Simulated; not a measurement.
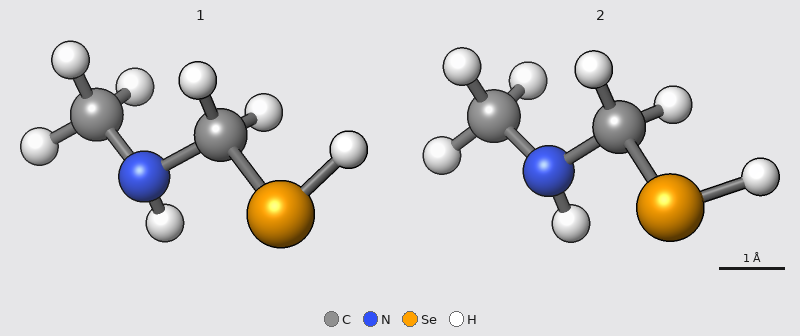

Two geometries of C$_{2}$H$_{7}$NSe (coarse preliminary run), drawn at one scale. One is the start of a relaxation, the other its converged end. The picture is a ball-and-stick view, seen from a free direction.

The calculation used an electronic-structure code, RKS PBE-D4/def2-SVP. Settings: force threshold 0.03 eV/Å; at most 200 steps.

**Which one is relaxed?**

Structure 2 is the relaxed one. The start comes from a force field. After 6 accepted moves (7 points after the start) the energy has fallen by 6.65 kcal/mol. Largest force component: 2 eV/Å at the start, 0.02 eV/Å at the end. The line search rejected the trial step at point 4 of the run, counted from 0. The atom that moves furthest after the best rigid fit is an H atom (0.54 Å). Largest moves by element: H 0.54 Å, Se 0.28 Å, C 0.15 Å, N 0.11 Å. Some distances before and after: C–H 1.063 → 1.120 Å, C–N 1.415 → 1.453 Å, C–Se 1.960 → 1.991 Å, C–H 1.138 → 1.109 Å. Among the angles between lasting bonds that change: C–N–C 108.8° → 114.7°, H–C–H 102.3° → 107.7°, N–C–H 114.9° → 109.8°. Among other motions, groups turn about C–Se by about 35°.

Run time: the run behind this (11 atoms in its input) took 8 s of wall time on 4 threads of Intel Xeon Platinum 8375C. Command: `dft run in.yaml --threads 4 --pin off --events-out ev --progress --plain --max-ram 10444MiB`. The host was shared, and the program was a development build.
